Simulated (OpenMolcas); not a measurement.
## Excited-state calculation, with input and output: SiHCl (part 1 of 4)

- system: SiHCl
- method: NEVPT2/ANO-RCC-VDZP, DKH2 (OpenMolcas 26.06)

The geometry comes from this level: PBE0-D4/def2-TZVP.

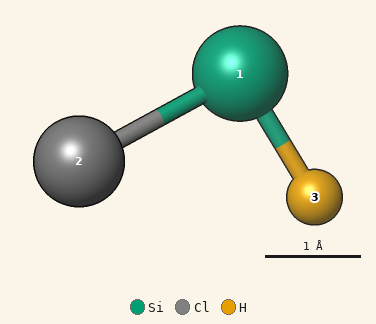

The structure as given in the input (ball-and-stick view, seen at a tilt; atoms are numbered from 1 in the order of the input).

Input file
```
&GATEWAY
XBAS
Si.ANO-RCC-VDZP
Cl.ANO-RCC-VDZP
H.ANO-RCC-VDZP
End of Basis
ZMAT
Si1
Cl2 1 2.077189
H3 1 1.52916 2 94.70332
End of ZMAT
&SEWARD
RELATIVISTIC
R02E00
&RASSCF
FILEORB
$CurrDir/step2.RasOrb
SPIN
1
NACTEL
8 0 0
INACTIVE
12
RAS2
7
CIROOT
5 5 1
ORBLISTING
Few
ORBAPPEAR
Compact
&CASPT2
SC-NEVPT2
MULTISTATE
all
```

Machine: 1 thread of Intel Xeon (Granite Rapids), 64 GiB of memory available, shared host.

Launched with:
```bash
export MOLCAS_MEM=1860
pymolcas step15.input > step15.log
```

What the program printed
```
--- Start Module: gateway ---

                                              &GATEWAY

                       available to each process: 1.9 GB of memory, 1 thread

++    Symmetry information:
      ---------------------

                    Character Table for C1

                             E
                    a        1  x, y, xy, Rz, z, xz, Ry, yz, Rx, I
--

++    Basis set information:
      ----------------------

      Basis set label: SI.ANO-RCC...4S3P1D.

      Electronic valence basis set:
      ------------------
      Associated Effective Charge  14.000000 au
      Associated Actual Charge     14.000000 au
      Nuclear Model: Point charge

      Shell  nPrim  nBasis  Cartesian Spherical Contaminant
         s      17       4        X
         p      12       3        X
         d       5       1                 X

      Basis set label: CL.ANO-RCC...4S3P1D.

      Electronic valence basis set:
      ------------------
      Associated Effective Charge  17.000000 au
      Associated Actual Charge     17.000000 au
      Nuclear Model: Point charge

      Shell  nPrim  nBasis  Cartesian Spherical Contaminant
         s      17       4        X
         p      12       3        X
         d       5       1                 X

      Basis set label: H.ANO-RCC...2S1P.

      Electronic valence basis set:
      ------------------
      Associated Effective Charge   1.000000 au
      Associated Actual Charge      1.000000 au
      Nuclear Model: Point charge

      Shell  nPrim  nBasis  Cartesian Spherical Contaminant
         s       8       2        X
         p       4       1        X
--

++    Molecular structure info:
      -------------------------

                    ************************************************
                    **** Cartesian Coordinates / bohr, angstrom ****
                    ************************************************

     Center  Label                x              y              z                     x              y              z
        1      SI1              0.000000       0.000000       0.000000              0.000000       0.000000       0.000000
        2      CL2              0.000000       0.000000       3.925318              0.000000       0.000000       2.077189
        3      H3               2.879963       0.000000      -0.236944              1.524011       0.000000      -0.125385

                    ***************************************
                    *    InterNuclear Distances / bohr    *
                    ***************************************

               1 SI1           2 CL2           3 H3
    1 SI1      0.000000
    2 CL2      3.925318        0.000000
    3 H3       2.889694        5.061483        0.000000

                    *******************************************
                    *    InterNuclear Distances / angstrom    *
                    *******************************************

               1 SI1           2 CL2           3 H3
    1 SI1      0.000000
    2 CL2      2.077189        0.000000
    3 H3       1.529160        2.678422        0.000000
--

            Nuclear Potential Energy             68.83552877 au

--- Stop Module: gateway /rc=_RC_ALL_IS_WELL_ ---

--- Start Module: seward ---

                                              &SEWARD

                       available to each process: 1.9 GB of memory, 1 thread

               SEWARD will generate:
                  Multipole Moment integrals up to order  2
                  Kinetic Energy integrals
                  Nuclear Attraction integrals (point charge)
                  One-Electron Hamiltonian integrals
                  Velocity integrals
                  Relativistic Douglas-Kroll-Hess integrals:
                    - Parametrization         : EXP
                    - DKH order of Hamiltonian: 2
                    - DKH order of Properties : 0
                         - multipole moment operators
                         - electric potential operators
                         - contact operators
                  Orbital angular momentum around (  0.0454   0.0000   2.1426 )
                  Velocity quadrupole around (  0.0454   0.0000   2.1426 )
                  Atomic mean-field integrals
                  Two-Electron Repulsion integrals

                   Integrals are discarded if absolute value <: 1.00E-14
                   Integral cutoff threshold is set to       <: 1.00E-16

            Nuclear Potential Energy             68.83552877 au

      Basis set specifications :
      Symmetry species         a
      Basis functions           41

--- Stop Module: seward /rc=_RC_ALL_IS_WELL_ ---
--- Module seward spent 1 second ---

--- Start Module: rasscf ---

                                              &RASSCF

                       available to each process: 1.9 GB of memory, 1 thread

      Header of the ONEINT file:
      --------------------------

      OrdInt status: non-squared

      Cartesian coordinates in angstrom:
      -----------------------------------------------------
      No.  Label        X            Y            Z
      -----------------------------------------------------
       1   SI1        0.00000000   0.00000000   0.00000000
       2   CL2        0.00000000   0.00000000   2.07718900
       3   H3         1.52401076   0.00000000  -0.12538540
      -----------------------------------------------------
      Nuclear repulsion energy =   68.83552877

++    Wave function specifications:
      -----------------------------

      Number of closed shell electrons          24
      Number of electrons in active shells       8
      Max number of holes in RAS1 space          0
      Max nr of electrons in RAS3 space          0
      Number of inactive orbitals               12
      Number of active orbitals                  7
      Number of secondary orbitals              22
      Spin quantum number                      0.0
      State symmetry                             1
--

++    Orbital specifications:
      -----------------------

      Symmetry species                           1
                                                 a
      Frozen orbitals                            0
      Inactive orbitals                         12
      Active orbitals                            7
      RAS1 orbitals                              0
      RAS2 orbitals                              7
      RAS3 orbitals                              0
      Secondary orbitals                        22
      Deleted orbitals                           0
      Number of basis functions                 41
--

++    CI expansion specifications:
      ----------------------------

      Number of CSFs                           490
      Number of spin combinations              630
      Number of determinants                  1225
      Number of root(s) required                 5
      Root chosen for geometry opt.              5
      CI roots used                              1     2     3     4     5
      weights                                0.200 0.200 0.200 0.200 0.200
      highest root included in the CI            5
      max. size of the explicit Hamiltonian    200
--

++    Optimization specifications:
      ----------------------------

      RASSCF algorithm: Conventional
      Maximum number of macro iterations       200
      Maximum number of SX iterations          100
      Threshold for RASSCF energy            1.000E-08
      Threshold for max MO rotation          1.000E-01
      Threshold for max BLB element          1.000E-04
      Level shift parameter                  5.000E-01
      Make Quasi-Newton update
--

      The MO-coefficients are taken from the file:
      step2.RasOrb
      Title: RASSCF average (pseudo-natural) orbitals

      Total molecular charge    0.00

      ************************************************************************************************************************
      *                                            Wave function control section                                             *
      ************************************************************************************************************************

                                         RASSCF iterations: Energy and convergence statistics
                                         ----------------------------------------------------

          iter iter root      energy       change     param      element    value   shift minimum  type update hh:mm:ss
 Nr of preliminary CI iterations:   4
        1   1    4    0  -750.91971434    0.00E+00  -9.91E-05   16  41 1  1.89E-05   0.31   0.00    SX    NO    0:00:00
        2   1    4    0  -750.91971435   -6.38E-09   4.16E-05   16  20 1  7.34E-06   0.31   0.00    SX    NO    0:00:00
        3   1    3    0  -750.91971435   -1.26E-09   2.66E-05   16  20 1  4.09E-06   0.31   0.00    SX    NO    0:00:00
        4   5    4    0  -750.91971508   -7.27E-07*  6.64E-05   16  41 1 -1.77E-05   0.31   0.00    SX    NO    0:00:00
        5   1    4    0  -750.91971508   -2.36E-09  -4.95E-05   16  41 1 -3.81E-06   0.31   1.59    QN   YES    0:00:00
      Convergence after  5 iterations
        6   1    4    0  -750.91971508   -4.80E-10  -4.95E-05   16  41 1  1.58E-06   0.31   1.59    QN   YES    0:00:00

      ************************************************************************************************************************
                                                      Wave function printout:
                       occupation of active orbitals, and spin coupling of open shells (u,d: Spin up or down)
      ************************************************************************************************************************

      Note: transformation to natural orbitals
      has been made, which may change the order of the CSFs.

      printout of CI-coefficients larger than  0.05 for root  1
      energy=    -751.082496
      conf/sym  1111111     Coeff  Weight
             1  2222000  -0.96361 0.92854
             3  2220200   0.08233 0.00678
             4  222u0d0   0.06114 0.00374
             6  2220020   0.05889 0.00347
            10  2220002   0.05850 0.00342
            28  22ud002   0.05886 0.00346
            31  2u22d00  -0.14413 0.02077
            52  u22d200  -0.06579 0.00433

      printout of CI-coefficients larger than  0.05 for root  2
      energy=    -750.976413
      conf/sym  1111111     Coeff  Weight
             2  222ud00  -0.96078 0.92309
             5  2220ud0   0.11499 0.01322
            11  22u2d00  -0.07466 0.00557
            15  22uudd0  -0.05930 0.00352
            20  22udu0d   0.08237 0.00678
            21  22uud0d  -0.05071 0.00257
            32  2u2d200  -0.06630 0.00440
            54  u22dud0  -0.05019 0.00252
            60  u22du0d   0.09443 0.00892
            61  u22ud0d  -0.05057 0.00256
            77  2202u0d   0.05005 0.00250

      printout of CI-coefficients larger than  0.05 for root  3
      energy=    -750.854600
      conf/sym  1111111     Coeff  Weight
             1  2222000  -0.11549 0.01334
             3  2220200   0.22432 0.05032
             4  222u0d0   0.15419 0.02377
            13  22u20d0  -0.12064 0.01455
            31  2u22d00   0.90408 0.81737
            34  2u2dud0   0.05845 0.00342
            35  2u2udd0  -0.14053 0.01975
            38  2u20d20   0.05949 0.00354
            49  2u20d02   0.05126 0.00263
            92  2ud2ud0  -0.07045 0.00496
           131  2022200  -0.09474 0.00898
           191  2uu2dd0   0.09447 0.00892

      printout of CI-coefficients larger than  0.05 for root  4
      energy=    -750.846112
      conf/sym  1111111     Coeff  Weight
             2  222ud00   0.08403 0.00706
             8  2220u0d   0.09118 0.00831
            11  22u2d00  -0.95335 0.90888
            18  22u0d20  -0.06664 0.00444
            20  22udu0d   0.07119 0.00507
            29  22u0d02  -0.05943 0.00353
            32  2u2d200  -0.10357 0.01073
            51  u222d00   0.05119 0.00262
            54  u22dud0   0.09023 0.00814
            55  u22udd0  -0.05582 0.00312
            72  2202ud0   0.05793 0.00336
            77  2202u0d   0.05161 0.00266
           112  u2d2ud0  -0.06783 0.00460
           117  u2d2u0d   0.05478 0.00300
           206  u2u2dd0   0.05851 0.00342
           209  u2u2d0d  -0.05139 0.00264

      printout of CI-coefficients larger than  0.05 for root  5
      energy=    -750.838955
      conf/sym  1111111     Coeff  Weight
             1  2222000  -0.08862 0.00785
             3  2220200  -0.92606 0.85758
             4  222u0d0   0.15834 0.02507
            16  22u02d0  -0.07364 0.00542
            31  2u22d00   0.18724 0.03506
            71  2202200   0.12458 0.01552
            78  220u20d   0.07907 0.00625
           111  u2d2200   0.06366 0.00405
           113  u2du2d0   0.08949 0.00801
           118  u2du20d   0.06408 0.00411
           171  0222200   0.09605 0.00923

      Natural orbitals and occupation numbers for root  1
      sym 1:   1.987550   1.988313   1.978090   1.951629   0.042204   0.029577   0.022637

      Natural orbitals and occupation numbers for root  2
      sym 1:   1.979280   1.994309   1.955772   1.002929   1.004051   0.023085   0.040574

      Natural orbitals and occupation numbers for root  3
      sym 1:   1.982969   1.279879   1.965633   1.834699   0.831889   0.079068   0.025863

      Natural orbitals and occupation numbers for root  4
      sym 1:   1.964069   1.985503   1.035593   1.922895   1.011582   0.042001   0.038357

      Natural orbitals and occupation numbers for root  5
      sym 1:   1.971694   1.965605   1.908347   0.204604   1.877509   0.052074   0.020168

      ************************************************************************************************************************
      *                                                    Final results                                                     *
      ************************************************************************************************************************

++    Final optimization conditions:
      ------------------------------

      Average CI energy                            -750.91971508
      RASSCF energy for state  5                   -750.83895504
      Super-CI energy                                -0.00000000
      RASSCF energy change                            0.00000000
      Max change in MO coefficients               7.015E-05
      Max non-diagonal density matrix element    -4.946E-05
      Maximum BLB matrix element                  1.577E-06
      (orbital pair  16,  41 in symmetry   1)
      Norm of electronic gradient            8.161E-02
--

      Final state energy(ies):
      ------------------------

::    RASSCF root number  1 Total energy:   -751.08249625
::    RASSCF root number  2 Total energy:   -750.97641285
::    RASSCF root number  3 Total energy:   -750.85459956
::    RASSCF root number  4 Total energy:   -750.84611169
::    RASSCF root number  5 Total energy:   -750.83895504

++    Molecular orbitals:
      -------------------

      Pseudonatural active orbitals and approximate occupation numbers

      MOLECULAR ORBITALS FOR SYMMETRY SPECIES 1: a

      INDEX  ENERGY  OCCUPATION COEFFICIENTS ...
          1 -105.2478    2.0000
                19 CL2    1s     ( 1.0000)
          2  -68.9750    2.0000
                 1 SI1    1s     ( 1.0000)
          3  -10.6705    2.0000
                20 CL2    2s     ( 0.9995)
          4   -8.0722    2.0000
                29 CL2    2pz    ( 0.9956)
          5   -8.0697    2.0000
                26 CL2    2py    ( 1.0000)
          6   -8.0690    2.0000
                23 CL2    2px    ( 0.9957)
          7   -6.1842    2.0000
                 2 SI1    2s     ( 0.9998)
          8   -4.2607    2.0000
                11 SI1    2pz    ( 0.9982)
          9   -4.2590    2.0000
                 5 SI1    2px    ( 0.9980)
         10   -4.2580    2.0000
                 8 SI1    2py    ( 1.0000)
         11   -1.1282    2.0000
                21 CL2    3s     ( 0.9741)
         12   -0.5256    2.0000
                 6 SI1    3px    ( 0.1146)  24 CL2    3px    ( 0.9299)  30 CL2    3pz    (-0.1814)
         13   -0.6621    1.9684
                 3 SI1    3s     ( 0.6806)  21 CL2    3s     (-0.1964)  24 CL2    3px    (-0.1562)  30 CL2    3pz    (-0.3749)
                37 H3     1s     ( 0.2688)
         14   -0.4796    1.8020
                27 CL2    3py    ( 0.9653)
         15   -0.4869    1.7691
                 3 SI1    3s     ( 0.1934)   6 SI1    3px    ( 0.2368)  12 SI1    3pz    (-0.2649)  30 CL2    3pz    ( 0.6538)
                37 H3     1s     ( 0.4069)
         16   -0.2664    1.3789
                 3 SI1    3s     ( 0.7010)   6 SI1    3px    (-0.5022)  12 SI1    3pz    (-0.2491)  24 CL2    3px    ( 0.3169)
                30 CL2    3pz    ( 0.3456)  37 H3     1s     (-0.4422)
         17   -0.0963    0.9942
                 9 SI1    3py    ( 1.0230)  27 CL2    3py    (-0.3259)
         18    0.2210    0.0551
                 3 SI1    3s     ( 0.2818)   6 SI1    3px    (-0.1512)  12 SI1    3pz    ( 0.9907)  13 SI1    4pz    (-0.1198)
                16 SI1    3d0    (-0.1104)  17 SI1    3d1+   (-0.1578)  18 SI1    3d2+   (-0.1077)  21 CL2    3s     (-0.4071)
                30 CL2    3pz    ( 0.6141)  34 CL2    3d0    ( 0.1095)  37 H3     1s     ( 0.1063)
         19    0.3856    0.0323
                 2 SI1    2s     (-0.1054)   3 SI1    3s     (-0.6496)   6 SI1    3px    (-1.1009)  18 SI1    3d2+   ( 0.1116)
                21 CL2    3s     ( 0.1024)  24 CL2    3px    ( 0.1803)  30 CL2    3pz    (-0.1281)  37 H3     1s     ( 1.1397)
                38 H3     2s     (-0.1008)
--

      Von Neumann Entropy (Root   1) =  0.34809

      Mulliken population analysis for root number:  1
      -----------------------------------------------

++    Molecular charges:
      ------------------

      Mulliken charges per centre and basis function type
      ---------------------------------------------------
```

Time and hardware: the OpenMolcas run behind this (3 atoms in its input) took 5.1 s (wall time) on one thread of Intel Xeon 6975P-C (Granite Rapids). The machine was shared with other jobs, which can slow a run.
